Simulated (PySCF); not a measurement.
# C₅H₆F₂: core binding energies at several levels of theory

Aim: compute the core binding energies of C₅H₆F₂ (`C=C[C@@]1(F)C[C@@H]1F`) at several levels, and see how far they spread and what each costs.

Programs: PySCF 2.14.0, with density-fitted response routines of our own. Each step states its level of theory. These are calculated values for one molecule in the gas phase, unless marked as measured. Atoms count from 0, in the outputs and in this text.

**1. Starting geometry**

13 atoms, charge 0, multiplicity 1; geometry from: PBE0-D3(BJ)/def2-SVP.

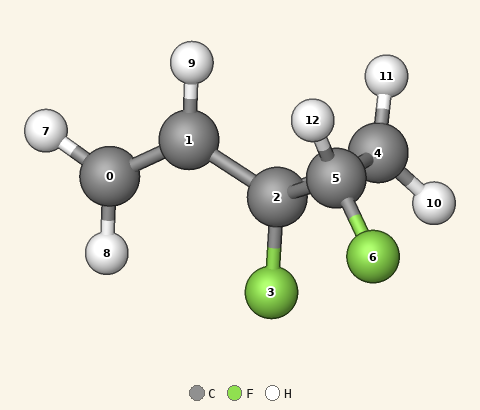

The starting geometry (carbon grey, fluorine green, hydrogen white), atoms numbered.

**2. Core holes by ΔSCF: SCAN, X2C**

Job settings and geometry (Å):

```
{"job": {"kind": "xps"}, "charge": 0, "multiplicity": 1}
C      1.427481     1.676656     0.381471
C      0.765542     0.521804     0.455527
C     -0.173661     0.045719    -0.573179
F     -0.329543     0.894846    -1.617914
C     -0.295132    -1.420031    -0.916236
C     -1.407298    -0.732372    -0.202279
F     -2.532175    -0.468248    -0.896027
H      2.113618     1.985483     1.172679
H      1.297854     2.342756    -0.474700
H      0.897375    -0.145671     1.314151
H     -0.476871    -1.612867    -1.976833
H      0.325249    -2.151683    -0.393145
H     -1.602923    -0.945788     0.854504
```

Method: delta-SCF UKS SCAN, pcX-2 on the ionised atom, pcseg-1 elsewhere, spin-free X2C.

Launch:

```sh
> OMP_NUM_THREADS=1 python probes_run.py task.json out
```

One launch serves the whole session: the jobs run in the order shown.

Standard output:

```text
ground state, core basis on atom 0 (C), 159 functions
  cycle   1  E = -393.71498256  |g| = 6.28e-01
  cycle   2  E = -393.61801625  |g| = 9.72e-01
  cycle   3  E = -393.78569483  |g| = 1.71e-01
  cycle   4  E = -393.79211374  |g| = 4.85e-02
  cycle   5  E = -393.79260057  |g| = 2.55e-02
  cycle   6  E = -393.79275848  |g| = 3.61e-03
  cycle   7  E = -393.79276037  |g| = 1.72e-03
  cycle   8  E = -393.79276252  |g| = 3.96e-04
  E(ground) = -393.79674114 Eh
hole in C 1s of atom 0
  cycle   1  E = -382.54282901  |g| = 1.50e+00
  cycle   2  E = -381.33395646  |g| = 2.01e+00
  cycle   3  E = -382.96472896  |g| = 5.54e-01
  cycle   4  E = -383.07406935  |g| = 3.23e-01
  cycle   5  E = -383.12059490  |g| = 1.01e-01
  cycle   6  E = -383.12444298  |g| = 3.83e-02
  cycle   7  E = -383.12514648  |g| = 1.13e-02
  cycle   8  E = -383.12520210  |g| = 6.58e-03
  cycle   9  E = -383.12522689  |g| = 2.25e-03
  cycle  10  E = -383.12523339  |g| = 1.47e-03
  cycle  11  E = -383.12523686  |g| = 7.13e-04
  cycle  12  E = -383.12523712  |g| = 3.47e-04
  E(ion) = -383.12917357 Eh   <S^2> = 0.7864   hole on atom = 1.000   binding energy = 290.279 eV
ground state, core basis on atom 1 (C), 159 functions
  cycle   1  E = -393.79291401  |g| = 6.14e-02
  cycle   2  E = -393.79227982  |g| = 5.61e-02
  cycle   3  E = -393.79267562  |g| = 4.02e-02
  cycle   4  E = -393.79310558  |g| = 7.33e-03
  cycle   5  E = -393.79311855  |g| = 1.10e-03
  cycle   6  E = -393.79311588  |g| = 3.45e-04
  E(ground) = -393.79739415 Eh
hole in C 1s of atom 1
  cycle   1  E = -382.52487972  |g| = 1.51e+00
  cycle   2  E = -381.52857692  |g| = 2.02e+00
  cycle   3  E = -383.00663696  |g| = 4.74e-01
  cycle   4  E = -383.06556611  |g| = 3.10e-01
  cycle   5  E = -383.09547435  |g| = 8.79e-02
  cycle   6  E = -383.09822595  |g| = 2.79e-02
  cycle   7  E = -383.09864551  |g| = 1.17e-02
  cycle   8  E = -383.09874443  |g| = 1.03e-02
  cycle   9  E = -383.09884807  |g| = 4.30e-03
  cycle  10  E = -383.09891442  |g| = 4.45e-03
  cycle  11  E = -383.09894775  |g| = 2.14e-03
  cycle  12  E = -383.09895286  |g| = 1.11e-03
  cycle  13  E = -383.09895435  |g| = 7.73e-04
  cycle  14  E = -383.09895563  |g| = 1.32e-04
  E(ion) = -383.10263560 Eh   <S^2> = 0.8197   hole on atom = 1.000   binding energy = 291.019 eV
ground state, core basis on atom 2 (C), 159 functions
  cycle   1  E = -393.79877719  |g| = 6.10e-02
  cycle   2  E = -393.79843899  |g| = 4.36e-02
  cycle   3  E = -393.79842736  |g| = 4.36e-02
  cycle   4  E = -393.79891438  |g| = 5.06e-03
  cycle   5  E = -393.79891946  |g| = 8.59e-04
  cycle   6  E = -393.79892192  |g| = 2.19e-04
  E(ground) = -393.80264040 Eh
hole in C 1s of atom 2
  cycle   1  E = -382.45081260  |g| = 1.52e+00
  cycle   2  E = -380.47813704  |g| = 2.51e+00
  cycle   3  E = -382.87840050  |g| = 5.61e-01
  cycle   4  E = -382.96659595  |g| = 3.59e-01
  cycle   5  E = -383.01339857  |g| = 1.10e-01
  cycle   6  E = -383.01718870  |g| = 4.95e-02
  cycle   7  E = -383.01833434  |g| = 1.83e-02
  cycle   8  E = -383.01847062  |g| = 8.12e-03
  cycle   9  E = -383.01850855  |g| = 2.73e-03
  cycle  10  E = -383.01851399  |g| = 1.65e-03
  cycle  11  E = -383.01851724  |g| = 5.38e-04
  cycle  12  E = -383.01851719  |g| = 3.28e-04
  E(ion) = -383.02272188 Eh   <S^2> = 0.7770   hole on atom = 1.000   binding energy = 293.337 eV
ground state, core basis on atom 3 (F), 159 functions
  cycle   1  E = -393.83678460  |g| = 1.18e-01
  cycle   2  E = -393.83633855  |g| = 6.80e-02
  cycle   3  E = -393.83635206  |g| = 6.73e-02
  cycle   4  E = -393.83698793  |g| = 7.55e-03
  cycle   5  E = -393.83700251  |g| = 1.07e-03
  cycle   6  E = -393.83700176  |g| = 3.35e-04
  E(ground) = -393.84283234 Eh
hole in F 1s of atom 3
  cycle   1  E = -367.47708576  |g| = 2.58e+00
  cycle   2  E = -367.07076008  |g| = 2.30e+00
  cycle   3  E = -368.22525175  |g| = 5.72e-01
  cycle   4  E = -368.31014543  |g| = 3.62e-01
  cycle   5  E = -368.36524695  |g| = 1.07e-01
  cycle   6  E = -368.36960884  |g| = 5.50e-02
  cycle   7  E = -368.37118380  |g| = 8.03e-03
  cycle   8  E = -368.37121007  |g| = 4.17e-03
  cycle   9  E = -368.37121889  |g| = 1.45e-03
  cycle  10  E = -368.37121906  |g| = 5.90e-04
  cycle  11  E = -368.37122042  |g| = 2.11e-04
  E(ion) = -368.38290472 Eh   <S^2> = 0.7571   hole on atom = 1.000   binding energy = 692.800 eV
ground state, core basis on atom 4 (C), 159 functions
  cycle   1  E = -393.79250625  |g| = 9.23e-02
  cycle   2  E = -393.79089396  |g| = 1.24e-01
  cycle   3  E = -393.79324518  |g| = 2.16e-02
  cycle   4  E = -393.79328097  |g| = 1.36e-02
  cycle   5  E = -393.79333147  |g| = 1.65e-03
  cycle   6  E = -393.79333227  |g| = 4.28e-04
  E(ground) = -393.79770902 Eh
hole in C 1s of atom 4
  cycle   1  E = -382.52450244  |g| = 1.51e+00
  cycle   2  E = -381.50342386  |g| = 2.04e+00
  cycle   3  E = -382.98782464  |g| = 5.05e-01
  cycle   4  E = -383.03126226  |g| = 3.92e-01
  cycle   5  E = -383.09067634  |g| = 8.94e-02
  cycle   6  E = -383.09378504  |g| = 3.94e-02
  cycle   7  E = -383.09448797  |g| = 1.23e-02
  cycle   8  E = -383.09454933  |g| = 5.95e-03
  cycle   9  E = -383.09457160  |g| = 1.46e-03
  cycle  10  E = -383.09457494  |g| = 1.09e-03
  cycle  11  E = -383.09457699  |g| = 6.55e-04
  cycle  12  E = -383.09457788  |g| = 4.87e-04
  E(ion) = -383.09805041 Eh   <S^2> = 0.7701   hole on atom = 1.000   binding energy = 291.153 eV
ground state, core basis on atom 5 (C), 159 functions
  cycle   1  E = -393.79741131  |g| = 5.87e-02
  cycle   2  E = -393.79735480  |g| = 2.48e-02
  cycle   3  E = -393.79731220  |g| = 2.89e-02
  cycle   4  E = -393.79748436  |g| = 4.93e-03
  cycle   5  E = -393.79749041  |g| = 1.10e-03
  cycle   6  E = -393.79748932  |g| = 3.11e-04
  E(ground) = -393.80153131 Eh
hole in C 1s of atom 5
  cycle   1  E = -382.45484387  |g| = 1.51e+00
  cycle   2  E = -379.03105533  |g| = 2.77e+00
  cycle   3  E = -382.17434765  |g| = 1.37e+00
  cycle   4  E = -382.95611584  |g| = 4.28e-01
  cycle   5  E = -382.99993584  |g| = 2.55e-01
  cycle   6  E = -383.01991417  |g| = 6.45e-02
  cycle   7  E = -383.02151408  |g| = 1.91e-02
  cycle   8  E = -383.02162486  |g| = 1.01e-02
  cycle   9  E = -383.02167294  |g| = 2.94e-03
  cycle  10  E = -383.02167834  |g| = 2.20e-03
  cycle  11  E = -383.02168144  |g| = 1.35e-03
  cycle  12  E = -383.02168354  |g| = 7.27e-04
  cycle  13  E = -383.02168419  |g| = 4.31e-04
  E(ion) = -383.02543607 Eh   <S^2> = 0.7728   hole on atom = 1.000   binding energy = 293.232 eV
ground state, core basis on atom 6 (F), 159 functions
  cycle   1  E = -393.83699039  |g| = 1.18e-01
  cycle   2  E = -393.83652317  |g| = 6.94e-02
  cycle   3  E = -393.83663634  |g| = 6.49e-02
  cycle   4  E = -393.83722866  |g| = 4.62e-03
  cycle   5  E = -393.83723460  |g| = 9.47e-04
  cycle   6  E = -393.83723262  |g| = 3.86e-04
  E(ground) = -393.84345771 Eh
hole in F 1s of atom 6
  cycle   1  E = -367.47825176  |g| = 2.58e+00
  cycle   2  E = -365.97692672  |g| = 2.60e+00
  cycle   3  E = -367.10420475  |g| = 1.44e+00
  cycle   4  E = -368.30160301  |g| = 3.95e-01
  cycle   5  E = -368.31839248  |g| = 3.08e-01
  cycle   6  E = -368.36332361  |g| = 1.20e-01
  cycle   7  E = -368.37019040  |g| = 2.57e-02
  cycle   8  E = -368.37048481  |g| = 6.65e-03
  cycle   9  E = -368.37049864  |g| = 3.19e-03
  cycle  10  E = -368.37050181  |g| = 1.41e-03
  cycle  11  E = -368.37050321  |g| = 3.67e-04
  E(ion) = -368.38167831 Eh   <S^2> = 0.7571   hole on atom = 1.000   binding energy = 692.850 eV
```

It took 37 s on 1 thread of Intel Xeon 6975P-C, shared host; peak memory 0.59 GiB.

Binding energies by hole, beside the orbital energy of the ground state; the difference holds orbital relaxation and, for a density functional, its self-interaction error:

```tsv
hole	stands for	environment	ΔSCF (eV)	−ε (eV)	⟨S²⟩
C1s on C0	C0	terminal =CH2 carbon	290.28	273.8	0.786
C1s on C1	C1	alkene CH	291.02	274.3	0.820
C1s on C2	C2	three-membered-ring carbon bearing a halogen	293.34	276.4	0.777
F1s on F3	F3	fluorine on an sp3 carbon	692.80	666.9	0.757
C1s on C4	C4	three-membered-ring carbon	291.15	274.3	0.770
C1s on C5	C5	three-membered-ring carbon bearing a halogen	293.23	276.3	0.773
F1s on F6	F6	fluorine on an sp3 carbon	692.85	666.9	0.757
```

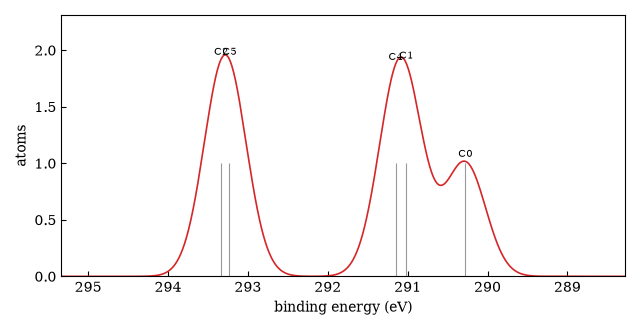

The C1s photoelectron lines, weighted by the number of atoms. Lines are broadened to a width of 0.60 eV (Gaussian).

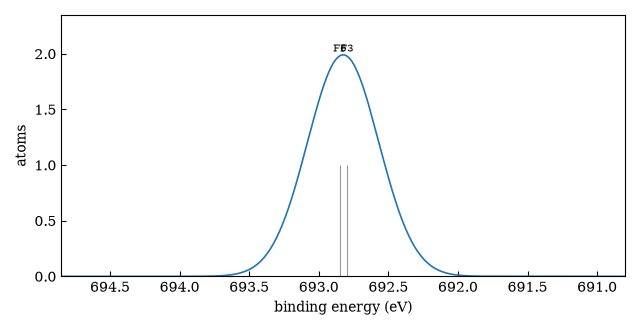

The F1s photoelectron lines, weighted by the number of atoms. Lines are broadened to a width of 0.60 eV (Gaussian).

**3. Core holes by ΔSCF: B3LYP, X2C**

Settings changed since step 2:

```diff
@@ -1,2 +1,2 @@
-{"job": {"kind": "xps"}, "charge": 0, "multiplicity": 1}
+{"job": {"kind": "xps", "xc": "B3LYP"}, "charge": 0, "multiplicity": 1}
 C      1.427481     1.676656     0.381471
```

With the program's defaults for keys left out, this is: delta-SCF UKS B3LYP, pcX-2 on the ionised atom, pcseg-1 elsewhere, spin-free X2C.

Standard output:

```text
ground state, core basis on atom 0 (C), 159 functions
  cycle   1  E = -393.86475843  |g| = 6.27e-01
  cycle   2  E = -393.77823185  |g| = 9.49e-01
  cycle   3  E = -393.93748771  |g| = 1.19e-01
  cycle   4  E = -393.94046501  |g| = 4.41e-02
  cycle   5  E = -393.94091292  |g| = 1.53e-02
  cycle   6  E = -393.94096667  |g| = 3.40e-03
  cycle   7  E = -393.94096827  |g| = 8.46e-04
  cycle   8  E = -393.94096832  |g| = 1.31e-04
  E(ground) = -393.94116769 Eh
hole in C 1s of atom 0
  cycle   1  E = -382.69360288  |g| = 1.51e+00
  cycle   2  E = -381.83882294  |g| = 1.90e+00
  cycle   3  E = -383.17986534  |g| = 4.13e-01
  cycle   4  E = -383.23638429  |g| = 2.41e-01
  cycle   5  E = -383.26527544  |g| = 5.58e-02
  cycle   6  E = -383.26653579  |g| = 1.70e-02
  cycle   7  E = -383.26667360  |g| = 4.02e-03
  cycle   8  E = -383.26668834  |g| = 2.21e-03
  cycle   9  E = -383.26669375  |g| = 1.10e-03
  cycle  10  E = -383.26669627  |g| = 5.20e-04
  cycle  11  E = -383.26669609  |g| = 1.96e-04
  E(ion) = -383.26690130 Eh   <S^2> = 0.7690   hole on atom = 1.000   binding energy = 290.462 eV
ground state, core basis on atom 1 (C), 159 functions
  cycle   1  E = -393.94114193  |g| = 4.34e-02
  cycle   2  E = -393.94101430  |g| = 2.82e-02
  cycle   3  E = -393.94106427  |g| = 2.43e-02
  cycle   4  E = -393.94121041  |g| = 3.54e-03
  cycle   5  E = -393.94121364  |g| = 3.52e-04
  E(ground) = -393.94143221 Eh
hole in C 1s of atom 1
  cycle   1  E = -382.67771665  |g| = 1.52e+00
  cycle   2  E = -381.97412582  |g| = 1.88e+00
  cycle   3  E = -383.17201626  |g| = 4.04e-01
  cycle   4  E = -383.21545120  |g| = 2.41e-01
  cycle   5  E = -383.24023082  |g| = 5.04e-02
  cycle   6  E = -383.24135971  |g| = 1.42e-02
  cycle   7  E = -383.24148332  |g| = 4.21e-03
  cycle   8  E = -383.24151155  |g| = 3.09e-03
  cycle   9  E = -383.24153042  |g| = 1.39e-03
  cycle  10  E = -383.24153980  |g| = 7.57e-04
  cycle  11  E = -383.24154056  |g| = 2.80e-04
  E(ion) = -383.24175326 Eh   <S^2> = 0.7750   hole on atom = 1.000   binding energy = 291.153 eV
ground state, core basis on atom 2 (C), 159 functions
  cycle   1  E = -393.94538949  |g| = 4.76e-02
  cycle   2  E = -393.94527726  |g| = 3.60e-02
  cycle   3  E = -393.94545637  |g| = 1.86e-02
  cycle   4  E = -393.94551276  |g| = 4.86e-03
  cycle   5  E = -393.94551876  |g| = 6.11e-04
  cycle   6  E = -393.94551871  |g| = 1.74e-04
  E(ground) = -393.94573607 Eh
hole in C 1s of atom 2
  cycle   1  E = -382.60204483  |g| = 1.53e+00
  cycle   2  E = -381.53223026  |g| = 2.19e+00
  cycle   3  E = -383.08802761  |g| = 4.40e-01
  cycle   4  E = -383.12678274  |g| = 3.00e-01
  cycle   5  E = -383.16166519  |g| = 5.14e-02
  cycle   6  E = -383.16271664  |g| = 1.86e-02
  cycle   7  E = -383.16288229  |g| = 4.40e-03
  cycle   8  E = -383.16289185  |g| = 1.81e-03
  cycle   9  E = -383.16289480  |g| = 6.62e-04
  cycle  10  E = -383.16289567  |g| = 3.89e-04
  E(ion) = -383.16308522 Eh   <S^2> = 0.7618   hole on atom = 1.000   binding energy = 293.411 eV
ground state, core basis on atom 3 (F), 159 functions
  cycle   1  E = -393.99009811  |g| = 8.65e-02
  cycle   2  E = -393.98969891  |g| = 6.67e-02
  cycle   3  E = -393.99012033  |g| = 3.89e-02
  cycle   4  E = -393.99034038  |g| = 6.07e-03
  cycle   5  E = -393.99035135  |g| = 6.71e-04
  cycle   6  E = -393.99034974  |g| = 1.90e-04
  E(ground) = -393.99057863 Eh
hole in F 1s of atom 3
  cycle   1  E = -367.64247515  |g| = 2.60e+00
  cycle   2  E = -367.55158040  |g| = 2.17e+00
  cycle   3  E = -368.49560366  |g| = 3.63e-01
  cycle   4  E = -368.52045787  |g| = 2.18e-01
  cycle   5  E = -368.54238640  |g| = 2.41e-02
  cycle   6  E = -368.54253408  |g| = 1.43e-02
  cycle   7  E = -368.54263623  |g| = 3.35e-03
  cycle   8  E = -368.54264221  |g| = 8.79e-04
  cycle   9  E = -368.54264221  |g| = 2.37e-04
  E(ion) = -368.54270874 Eh   <S^2> = 0.7548   hole on atom = 1.000   binding energy = 692.472 eV
ground state, core basis on atom 4 (C), 159 functions
  cycle   1  E = -393.94068513  |g| = 6.50e-02
  cycle   2  E = -393.94008353  |g| = 7.91e-02
  cycle   3  E = -393.94106713  |g| = 1.37e-02
  cycle   4  E = -393.94108774  |g| = 7.44e-03
  cycle   5  E = -393.94110171  |g| = 4.92e-04
  E(ground) = -393.94131948 Eh
hole in C 1s of atom 4
  cycle   1  E = -382.67565042  |g| = 1.52e+00
  cycle   2  E = -381.92971273  |g| = 1.91e+00
  cycle   3  E = -383.17909183  |g| = 3.79e-01
  cycle   4  E = -383.20980469  |g| = 2.68e-01
  cycle   5  E = -383.23633999  |g| = 5.06e-02
  cycle   6  E = -383.23736076  |g| = 1.85e-02
  cycle   7  E = -383.23752474  |g| = 4.81e-03
  cycle   8  E = -383.23753574  |g| = 1.68e-03
  cycle   9  E = -383.23753825  |g| = 5.16e-04
  cycle  10  E = -383.23753820  |g| = 2.77e-04
  E(ion) = -383.23778605 Eh   <S^2> = 0.7607   hole on atom = 1.000   binding energy = 291.258 eV
ground state, core basis on atom 5 (C), 159 functions
  cycle   1  E = -393.94465151  |g| = 4.67e-02
  cycle   2  E = -393.94456654  |g| = 3.24e-02
  cycle   3  E = -393.94470642  |g| = 1.77e-02
  cycle   4  E = -393.94476198  |g| = 3.28e-03
  cycle   5  E = -393.94476503  |g| = 5.29e-04
  cycle   6  E = -393.94476476  |g| = 1.85e-04
  E(ground) = -393.94494201 Eh
hole in C 1s of atom 5
  cycle   1  E = -382.60593633  |g| = 1.52e+00
  cycle   2  E = -379.44808289  |g| = 2.71e+00
  cycle   3  E = -382.77935210  |g| = 9.23e-01
  cycle   4  E = -383.11326732  |g| = 3.82e-01
  cycle   5  E = -383.15825515  |g| = 1.46e-01
  cycle   6  E = -383.16446421  |g| = 4.90e-02
  cycle   7  E = -383.16547332  |g| = 1.42e-02
  cycle   8  E = -383.16555969  |g| = 4.59e-03
  cycle   9  E = -383.16557126  |g| = 1.63e-03
  cycle  10  E = -383.16557299  |g| = 7.05e-04
  cycle  11  E = -383.16557380  |g| = 3.43e-04
  E(ion) = -383.16574226 Eh   <S^2> = 0.7618   hole on atom = 1.000   binding energy = 293.317 eV
ground state, core basis on atom 6 (F), 159 functions
  cycle   1  E = -393.99050919  |g| = 8.50e-02
  cycle   2  E = -393.99021166  |g| = 5.94e-02
  cycle   3  E = -393.99050854  |g| = 3.83e-02
  cycle   4  E = -393.99071314  |g| = 3.25e-03
  cycle   5  E = -393.99071530  |g| = 7.99e-04
  cycle   6  E = -393.99071618  |g| = 1.38e-04
  E(ground) = -393.99121238 Eh
hole in F 1s of atom 6
  cycle   1  E = -367.64127657  |g| = 2.60e+00
  cycle   2  E = -366.49356063  |g| = 2.55e+00
  cycle   3  E = -367.98831854  |g| = 9.95e-01
  cycle   4  E = -368.48980476  |g| = 3.38e-01
  cycle   5  E = -368.52793634  |g| = 1.57e-01
  cycle   6  E = -368.53742722  |g| = 7.88e-02
  cycle   7  E = -368.54042902  |g| = 5.14e-03
  cycle   8  E = -368.54043786  |g| = 2.79e-03
  cycle   9  E = -368.54044142  |g| = 7.04e-04
  cycle  10  E = -368.54044200  |g| = 2.51e-04
  E(ion) = -368.54088992 Eh   <S^2> = 0.7550   hole on atom = 1.000   binding energy = 692.539 eV
```

It took 44 s on 1 thread of Intel Xeon 6975P-C, shared host; peak memory 0.63 GiB.

The holes in one table. −ε is the ground-state orbital energy:

```tsv
hole	stands for	environment	ΔSCF (eV)	−ε (eV)	⟨S²⟩
C1s on C0	C0	terminal =CH2 carbon	290.46	277.1	0.769
C1s on C1	C1	alkene CH	291.15	277.6	0.775
C1s on C2	C2	three-membered-ring carbon bearing a halogen	293.41	279.8	0.762
F1s on F3	F3	fluorine on an sp3 carbon	692.47	672.3	0.755
C1s on C4	C4	three-membered-ring carbon	291.26	277.6	0.761
C1s on C5	C5	three-membered-ring carbon bearing a halogen	293.32	279.6	0.762
F1s on F6	F6	fluorine on an sp3 carbon	692.54	672.3	0.755
```

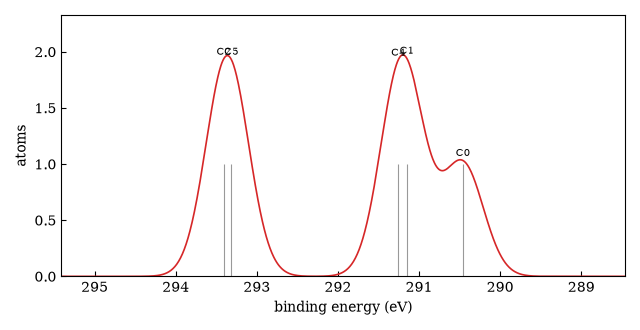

The C1s photoelectron lines, weighted by the number of atoms. Lines are broadened to a width of 0.60 eV (Gaussian).

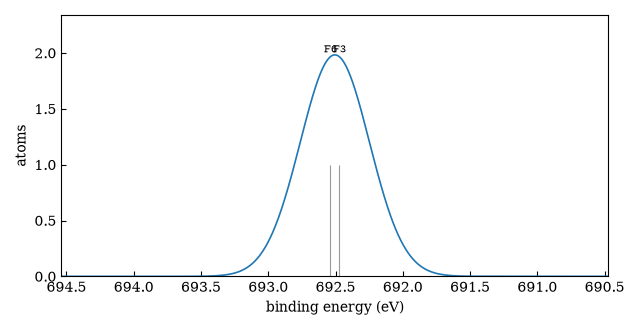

The F1s photoelectron lines, weighted by the number of atoms. Lines are broadened to a width of 0.60 eV (Gaussian).

(Continued in part 2 of 4.)
